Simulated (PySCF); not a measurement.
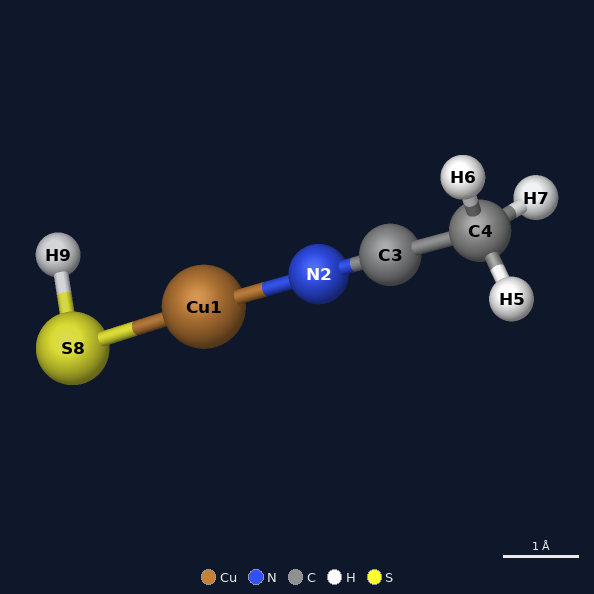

The atoms are numbered. The species is neutral and a spin singlet. Computed geometry: PBE0-D3(BJ)/def2-SVP optimisation. No frequency run is at hand to confirm it as a minimum. Other spin states may lie lower.

List the bonds and their lengths.

```tsv
bond	length (Å)
Cu1–N2	1.863
Cu1–S8	2.143
N2–C3	1.156
C3–C4	1.447
C4–H5	1.099
C4–H6	1.100
C4–H7	1.100
S8–H9	1.354
```

Time and hardware: the PBE0-D3(BJ)/def2-SVP geometry optimisation behind this took 38 s of wall time on one thread of Arm Neoverse V1. Shared host.
